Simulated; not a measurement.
**Si₈ClO₁₆: nudged elastic band (part 1 of 3)**

System: Si₈ClO₁₆ (slab, 25 atoms in the cell).
Method: DFT PBE-D3(BJ), scalar-relativistic, plane waves, PAW, PAW set soft_1, spin-polarised.

The structure derives from an entry of the Crystallography Open Database. The run did not end well. The input holds or restrains some coordinates. It belongs to a series of runs on one base structure; here: band between the two ends.

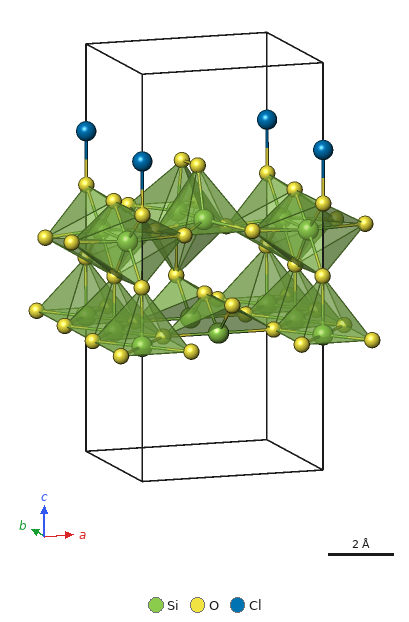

The input geometry (polyhedral view of the cell of the calculation, with the vacuum cut short, seen slightly off an axis; polyhedra are completed across the faces of the cell).

Input file:
```yaml
crystal:
  lattice:
    - [5.916928, 0.0, 0.0]
    - [0.0, 5.3368, 0.0]
    - [0.0, 0.0, 17.764311]
  atoms:
    - { symbol: Si, position: [0.0, 0.0, 0.0562926] }
    - { symbol: Si, position: [0.5, 0.25, 0.0562926] }
    - { symbol: O, position: [-4.258e-05, 0.00622694, 0.15991516] }
    - { symbol: O, position: [0.1948, 0.25, 0.0562926] }
    - { symbol: O, position: [0.50002334, 0.00444453, 0.11833261] }
    - { symbol: O, position: [0.8052, 0.25, 0.0562926] }
    - { symbol: Si, position: [0.49993196, -0.0100607, 0.23329449] }
    - { symbol: Si, position: [-3.927e-05, 0.2621426, 0.22844369] }
    - { symbol: O, position: [0.49981898, -0.09730236, 0.32776837] }
    - { symbol: O, position: [0.68842613, 0.25092604, 0.23330978] }
    - { symbol: O, position: [8.547e-05, -0.00491507, 0.2891736] }
    - { symbol: O, position: [0.31152362, 0.25094855, 0.23329258] }
    - { symbol: Si, position: [0.0, 0.5, 0.0562926] }
    - { symbol: Si, position: [0.5, 0.75, 0.0562926] }
    - { symbol: O, position: [-3.329e-05, 0.49313936, 0.15389941] }
    - { symbol: O, position: [0.1948, 0.75, 0.0562926] }
    - { symbol: O, position: [0.50001785, 0.49776095, 0.11306904] }
    - { symbol: O, position: [0.8052, 0.75, 0.0562926] }
    - { symbol: Si, position: [0.49994479, 0.51003719, 0.24352689] }
    - { symbol: Si, position: [-2.101e-05, 0.73692716, 0.22396983] }
    - { symbol: O, position: [0.49990495, 0.62008814, 0.33353922] }
    - { symbol: O, position: [0.69650159, 0.74565472, 0.21503143] }
    - { symbol: O, position: [2.721e-05, 0.50526127, 0.28660196] }
    - { symbol: O, position: [0.30342026, 0.74565268, 0.21500017] }
    - { symbol: Cl, position: [-0.00033109, -0.00467766, 0.38417033] }
magnetization:
  spin_polarized: true
basis:
  ecutwfc: 420.0
kpoints:
  mp_grid: { grid: [2, 2, 1] }
hamiltonian:
  xc: pbe
  dispersion: d3bj
  pseudopotentials: { kind: paw, paw: { folder: soft_1 } }
scf:
  occupations: { method: gaussian, width: 0.05 }
  lower_state_search: "off"
neb:
  images: 3
  f_tol: 0.03
  initial_path: idpp
  max_iterations: 24
  constraints: [{ sites: [0, 1, 3, 5, 12, 13, 15, 17] }]
  final_atoms:
    - { symbol: Si, position: [0.0, 0.0, 0.05629264] }
    - { symbol: Si, position: [0.50000001, 0.25, 0.05629264] }
    - { symbol: O, position: [-0.00109894, -0.00070731, 0.15391925] }
    - { symbol: O, position: [0.1948, 0.25, 0.05629264] }
    - { symbol: O, position: [0.50057957, -0.00084388, 0.11804048] }
    - { symbol: O, position: [0.80520002, 0.25, 0.05629264] }
    - { symbol: Si, position: [0.49973546, -0.00021396, 0.22808627] }
    - { symbol: Si, position: [-0.0025489, 0.24999388, 0.22849468] }
    - { symbol: O, position: [0.51241589, 0.00704197, 0.33167423] }
    - { symbol: O, position: [0.69081984, 0.24999634, 0.22109927] }
    - { symbol: O, position: [0.00227977, 0.00157337, 0.2863158] }
    - { symbol: O, position: [0.30964212, 0.24999929, 0.2212726] }
    - { symbol: Si, position: [0.0, 0.5, 0.05629264] }
    - { symbol: Si, position: [0.50000001, 0.75, 0.05629264] }
    - { symbol: O, position: [-0.00110283, 0.50070306, 0.15391947] }
    - { symbol: O, position: [0.1948, 0.75, 0.05629264] }
    - { symbol: O, position: [0.50058551, 0.50084198, 0.11804099] }
    - { symbol: O, position: [0.80520002, 0.75, 0.05629264] }
    - { symbol: Si, position: [0.49973711, 0.5002112, 0.22808331] }
    - { symbol: Si, position: [0.00169882, 0.74999322, 0.23025935] }
    - { symbol: O, position: [0.51241868, 0.49297717, 0.3316735] }
    - { symbol: O, position: [0.68936816, 0.74999978, 0.22574687] }
    - { symbol: O, position: [0.00227419, 0.49841483, 0.28631466] }
    - { symbol: O, position: [0.30965355, 0.75000055, 0.22272301] }
    - { symbol: Cl, position: [0.39470724, 0.25001341, 0.36724636] }
  order_check: false
```

Hardware: 2 threads of Arm Neoverse V2, 24 GiB of memory available, shared host.

Run as:
```bash
dft run input.yaml --threads 2 --pin off --max-ram 5120MiB --backend cpu --events-out ev --progress --plain --runs-dir out
```

What the program printed:
```
Warning: neb: disabling space-group detection — the band's intermediate images generally break the endpoint symmetry, so no spatial operation reduces the k-mesh or symmetrises the density, except that a semilocal band can use its path's symmetry ahead of convergence; time reversal is kept, so that k and −k are solved as one point where they differ and the mesh holds both, and exact exchange and, on two spinor components, a DFT+U term hold to it where the run has them: on two components no moment then forms, and a state that bears one, which a typed moment (crystal.atoms[].spin; refused beside efield: under a hybrid functional) reaches, can lie lower, under hf by electronvolts; crystal.symmetry.detect: false (a key that needs symmetry detection or time reversal refuses this as the deck is read) with time_reversal: false beside it drops time reversal too
Engine: dft, aarch64-unknown-linux-gnu
Pseudopotentials: kind: paw
Pseudopotential: Si, paw, valence charge 4, recommended cutoff 420 eV (normal), [file]
Pseudopotential: O, paw, valence charge 6, recommended cutoff 420 eV (normal), [file]
Pseudopotential: Cl, paw, valence charge 7, recommended cutoff 420 eV (normal), [file]
Functional definition: PBE
  parameter kappa = 0.804
  parameter beta = 0.06672455060314922
  exchange = pbe_x(kappa = kappa, mu = beta*pi^2/3)
  correlation = pbe_c(beta = beta)
parallel-image band execution: 2 concurrent image workers
NEB image 0
Crystal: 25 atoms, lattice volume = 560.952 Å³
Basis set: ecut = 420 eV, 10957 PW (Γ), exchange–correlation on 80×72×240 points (8 copies of the dense FFT grid, shifted against one another)
Bands: 93, of which v1, the nominal top of the filled ones, is band 68 counted from 1 (67 counted from 0)
Symmetry: 1 space group operations
k-points: 4
Non-local potential: Si, projectors of the file, l = 0: 2, l = 1: 2, l = 2: 1
Non-local potential: O, projectors of the file, l = 0: 2, l = 1: 2, l = 2: 1
Non-local potential: Cl, projectors of the file, l = 0: 2, l = 1: 2, l = 2: 1
PAW form: soft (Blöchl's): semilocal exchange-correlation on the pseudo side does not see the compensation charge
PAW one-centre angular grid: Si, 110 points (default); XC on 64 Gauss nodes
PAW one-centre angular grid: O, 110 points (default); XC on 64 Gauss nodes
PAW one-centre angular grid: Cl, 110 points (default); XC on 64 Gauss nodes
Initial density: superposition of atomic densities (neutral atoms: chi_scale 0, normalization atom)
Initial wavefunctions: pseudopotential atomic-orbital guess
Functional: x = pbe(κ = 0.804, μ = 0.2195149727645171), c = pbe(β = 0.06672455060314922)
SCF iter   1: F=—  HF=-15274.732432 eV  |F-HF|=—  |Δ(HF+E_count)|=         —  Δρ=5.78e-2 (↑5.78e-2 ↓5.78e-2)  dr2=6.70e1  dr2_m=0.00e0  M=0.000 μB ∫|m|=0.000 μB  β_m=0.30  ethr=3.10e-3  ⟨swp⟩=7.8  Hψ=2083  notcnv=0  defer=25
preconditioner: auto → Resta (q_TF=auto, 2.152 Å⁻¹)  ε∞=2.1  [insulator: Δε(μ)=0.729 eV  Ē_g=17.470 eV  σ=0.050 eV  W_gap=1.00  n_scr=94 (ndim 8)  ℏωp=18.2 eV  f_vac=0.526  D(μ)=0.00/eV (n_scr^D=0)  ε∞_Penn≈2.1  vacuum switching on, ρ_ref=2.2e-2 e/Å³]
spin=Collinear: Resta preconditioning applied to the charge; magnetization (m = ρ↑ − ρ↓) channel mixes plain (no charge-response kernel on spin).
SCF iter   2: F=—  HF=-15257.694645 eV  |F-HF|=—  |Δ(HF+E_count)|=    1.70e1  Δρ=2.40e-2 (↑2.40e-2 ↓2.40e-2)  dr2=1.12e1  dr2_m=0.00e0  M=0.000 μB ∫|m|=0.000 μB  β_m=0.39  ethr=3.10e-3  ⟨swp⟩=3.5  Hψ=904  notcnv=0  defer=82
SCF iter   3: F=—  HF=-15255.055673 eV  |F-HF|=—  |Δ(HF+E_count)|=    2.64e0  Δρ=1.08e-2 (↑1.08e-2 ↓1.08e-2)  dr2=1.25e0  dr2_m=0.00e0  M=0.000 μB ∫|m|=0.000 μB  β_m=0.55  ethr=3.10e-3  ⟨swp⟩=3.0  Hψ=688  notcnv=0  defer=84
SCF iter   4: F=—  HF=-15255.132595 eV  |F-HF|=—  |Δ(HF+E_count)|=   7.69e-2  Δρ=5.31e-3 (↑5.31e-3 ↓5.31e-3)  dr2=8.55e-1  dr2_m=0.00e0  M=0.000 μB ∫|m|=0.000 μB  β_m=0.51  ethr=9.23e-4  ⟨swp⟩=2.8  Hψ=633  notcnv=0  defer=84
SCF iter   5: F=—  HF=-15255.001136 eV  |F-HF|=—  |Δ(HF+E_count)|=   1.31e-1  Δρ=2.16e-3 (↑2.16e-3 ↓2.16e-3)  dr2=2.56e-1  dr2_m=0.00e0  M=0.000 μB ∫|m|=0.000 μB  β_m=0.59  ethr=6.33e-4  ⟨swp⟩=2.2  Hψ=406  notcnv=0  defer=84
SCF iter   6: F=—  HF=-15254.960676 eV  |F-HF|=—  |Δ(HF+E_count)|=   4.05e-2  Δρ=5.43e-4 (↑5.43e-4 ↓5.43e-4)  dr2=5.80e-3  dr2_m=0.00e0  M=0.000 μB ∫|m|=0.000 μB  β_m=0.57  ethr=1.90e-4  ⟨swp⟩=2.0  Hψ=529  notcnv=0  defer=84
SCF iter   7: F=—  HF=-15254.961301 eV  |F-HF|=—  |Δ(HF+E_count)|=   6.25e-4  Δρ=4.71e-4 (↑4.71e-4 ↓4.71e-4)  dr2=1.26e-2  dr2_m=0.00e0  M=0.000 μB ∫|m|=0.000 μB  β_m=0.57  ethr=4.29e-6  ⟨swp⟩=3.0  Hψ=683  notcnv=0  defer=84
SCF iter   8: F=—  HF=-15254.962697 eV  |F-HF|=—  |Δ(HF+E_count)|=   1.40e-3  Δρ=8.43e-4 (↑8.43e-4 ↓8.43e-4)  dr2=4.78e-2  dr2_m=0.00e0  M=0.000 μB ∫|m|=0.000 μB  β_m=0.36  ethr=4.29e-6  ⟨swp⟩=2.0  Hψ=490  notcnv=0  defer=84  recentre
SCF iter   9: F=—  HF=-15254.960962 eV  |F-HF|=—  |Δ(HF+E_count)|=   1.73e-3  Δρ=2.34e-4 (↑2.34e-4 ↓2.34e-4)  dr2=3.11e-3  dr2_m=0.00e0  M=0.000 μB ∫|m|=0.000 μB  β_m=0.36  ethr=4.29e-6  ⟨swp⟩=2.0  Hψ=405  notcnv=0  defer=84
SCF iter  10: F=—  HF=-15254.960903 eV  |F-HF|=—  |Δ(HF+E_count)|=   5.91e-5  Δρ=1.60e-4 (↑1.60e-4 ↓1.60e-4)  dr2=1.74e-3  dr2_m=0.00e0  M=0.000 μB ∫|m|=0.000 μB  β_m=0.36  ethr=2.30e-6  ⟨swp⟩=1.0  Hψ=323  notcnv=0  defer=84
SCF iter  11: F=—  HF=-15254.960823 eV  |F-HF|=—  |Δ(HF+E_count)|=   8.00e-5  Δρ=1.11e-4 (↑1.11e-4 ↓1.11e-4)  dr2=9.71e-4  dr2_m=0.00e0  M=0.000 μB ∫|m|=0.000 μB  β_m=0.40  ethr=1.29e-6  ⟨swp⟩=1.0  Hψ=288  notcnv=0  defer=84
SCF iter  12: F=—  HF=-15254.960737 eV  |F-HF|=—  |Δ(HF+E_count)|=   8.65e-5  Δρ=8.04e-5 (↑8.04e-5 ↓8.04e-5)  dr2=5.18e-4  dr2_m=0.00e0  M=0.000 μB ∫|m|=0.000 μB  β_m=0.45  ethr=7.19e-7  ⟨swp⟩=1.0  Hψ=288  notcnv=0  defer=84
SCF iter  13: F=—  HF=-15254.960670 eV  |F-HF|=—  |Δ(HF+E_count)|=   6.69e-5  Δρ=1.28e-5 (↑1.28e-5 ↓1.28e-5)  dr2=7.33e-6  dr2_m=0.00e0  M=0.000 μB ∫|m|=0.000 μB  β_m=0.50  ethr=3.84e-7  ⟨swp⟩=2.0  Hψ=359  notcnv=0  defer=84
SCF iter  14: F=—  HF=-15254.961106 eV  |F-HF|=—  |Δ(HF+E_count)|=   4.36e-4  Δρ=1.75e-5 (↑1.75e-5 ↓1.75e-5)  dr2=2.19e-5  dr2_m=0.00e0  M=0.000 μB ∫|m|=0.000 μB  β_m=0.50  ethr=5.43e-9  ⟨swp⟩=3.0  Hψ=721  notcnv=0  defer=84
SCF iter  15: F=—  HF=-15254.961104 eV  |F-HF|=—  |Δ(HF+E_count)|=   1.59e-6  Δρ=3.99e-6 (↑3.99e-6 ↓3.99e-6)  dr2=4.74e-7  dr2_m=0.00e0  M=0.000 μB ∫|m|=0.000 μB  β_m=0.59  ethr=5.43e-9  ⟨swp⟩=2.0  Hψ=328  notcnv=0  defer=84
SCF iter  16: F=-15254.961104 eV  HF=-15254.961104 eV  |F-HF|=7.64e-8  |Δ(HF+E_count)|=   2.38e-8  Δρ=1.45e-6 (↑1.45e-6 ↓1.45e-6)  dr2=8.66e-8  dr2_m=0.00e0  M=0.000 μB ∫|m|=0.000 μB  ethr=7.41e-11  ⟨swp⟩=3.5  Hψ=1359  notcnv=0
SCF 1 converged in 16 iterations: F = -15254.961104 eV  dr2 = 8.66e-8
  greatest PAW one-centre occupation: 0.912 electrons in one spin orbital (limit 2), on the Cl atom at site 24 (counted from 0), in its partial waves of l = 0
NSCF: frozen V_eff on 4 k-points
NEB image 4
SCF iter   1: F=—  HF=-15278.883892 eV  |F-HF|=—  |Δ(HF+E_count)|=         —  Δρ=5.93e-2 (↑5.93e-2 ↓5.93e-2)  dr2=7.57e1  dr2_m=0.00e0  M=0.000 μB ∫|m|=0.000 μB  β_m=0.30  ethr=3.10e-3  ⟨swp⟩=8.8  Hψ=2213  notcnv=0  defer=30
preconditioner: auto → Resta (q_TF=auto, 2.152 Å⁻¹)  ε∞=2.0  [insulator: Δε(μ)=1.613 eV  Ē_g=17.836 eV  σ=0.050 eV  W_gap=1.00  n_scr=94 (ndim 8)  ℏωp=18.2 eV  f_vac=0.539  D(μ)=0.00/eV (n_scr^D=0)  ε∞_Penn≈2.0  vacuum switching on, ρ_ref=2.3e-2 e/Å³]
spin=Collinear: Resta preconditioning applied to the charge; magnetization (m = ρ↑ − ρ↓) channel mixes plain (no charge-response kernel on spin).
SCF iter   2: F=—  HF=-15259.385409 eV  |F-HF|=—  |Δ(HF+E_count)|=    1.95e1  Δρ=2.32e-2 (↑2.32e-2 ↓2.32e-2)  dr2=1.16e1  dr2_m=0.00e0  M=0.000 μB ∫|m|=0.000 μB  β_m=0.38  ethr=3.10e-3  ⟨swp⟩=4.0  Hψ=933  notcnv=0  defer=82
SCF iter   3: F=—  HF=-15256.725935 eV  |F-HF|=—  |Δ(HF+E_count)|=    2.66e0  Δρ=1.10e-2 (↑1.10e-2 ↓1.10e-2)  dr2=1.06e0  dr2_m=0.00e0  M=0.000 μB ∫|m|=0.000 μB  β_m=0.59  ethr=3.10e-3  ⟨swp⟩=3.0  Hψ=701  notcnv=0  defer=81
SCF iter   4: F=—  HF=-15256.714964 eV  |F-HF|=—  |Δ(HF+E_count)|=   1.10e-2  Δρ=3.76e-3 (↑3.76e-3 ↓3.76e-3)  dr2=3.11e-1  dr2_m=0.00e0  M=0.000 μB ∫|m|=0.000 μB  β_m=0.52  ethr=7.82e-4  ⟨swp⟩=2.2  Hψ=662  notcnv=0  defer=81
SCF iter   5: F=—  HF=-15256.660490 eV  |F-HF|=—  |Δ(HF+E_count)|=   5.45e-2  Δρ=7.48e-4 (↑7.48e-4 ↓7.48e-4)  dr2=1.39e-2  dr2_m=0.00e0  M=0.000 μB ∫|m|=0.000 μB  β_m=0.54  ethr=2.30e-4  ⟨swp⟩=3.5  Hψ=554  notcnv=0  defer=81
SCF iter   6: F=—  HF=-15256.659574 eV  |F-HF|=—  |Δ(HF+E_count)|=   9.16e-4  Δρ=2.54e-4 (↑2.54e-4 ↓2.54e-4)  dr2=7.31e-4  dr2_m=0.00e0  M=0.000 μB ∫|m|=0.000 μB  β_m=0.63  ethr=1.03e-5  ⟨swp⟩=2.0  Hψ=686  notcnv=0  defer=81
SCF iter   7: F=—  HF=-15256.660126 eV  |F-HF|=—  |Δ(HF+E_count)|=   5.52e-4  Δρ=8.95e-5 (↑8.95e-5 ↓8.95e-5)  dr2=1.29e-4  dr2_m=0.00e0  M=0.000 μB ∫|m|=0.000 μB  β_m=0.67  ethr=5.42e-7  ⟨swp⟩=2.0  Hψ=561  notcnv=0  defer=81
[...]
  greatest PAW one-centre occupation: 0.908 electrons in one spin orbital (limit 2), on the Cl atom at site 24 (counted from 0), in its partial waves of l = 0
NSCF: frozen V_eff on 4 k-points
WARN: NEB end point (image 0): max|allowed force component| = 1.956e-1 eV/Å (the criterion of neb.relax_end_points is 1.000e-2). That is over neb.f_tol: it is no minimum, so the barrier can be far off. Relax it first
NEB end point (image 4): max|allowed force component| = 2.082e-2 eV/Å (the criterion of neb.relax_end_points is 1.000e-2)
NEB image 1
preconditioner: auto → Resta (q_TF=auto, 2.152 Å⁻¹)  ε∞=2.1  [insulator: Δε(μ)=0.227 eV  Ē_g=17.319 eV  σ=0.050 eV  W_gap=1.00  n_scr=94 (ndim 8)  ℏωp=18.2 eV  f_vac=0.523  D(μ)=0.08/eV (n_scr^D=0)  ε∞_Penn≈2.1  vacuum switching on, ρ_ref=2.2e-2 e/Å³]
spin=Collinear: Resta preconditioning applied to the charge; magnetization (m = ρ↑ − ρ↓) channel mixes plain (no charge-response kernel on spin).
  greatest PAW one-centre occupation: 0.918 electrons in one spin orbital (limit 2), on the Cl atom at site 24 (counted from 0), in its partial waves of l = 0
```

Cost: the PBE-D3(BJ) path search behind this (25 atoms in its input) lasted 11 min of wall time on 2 threads of Arm Neoverse V2. The machine was shared, so the time is rough. The program was a development build.
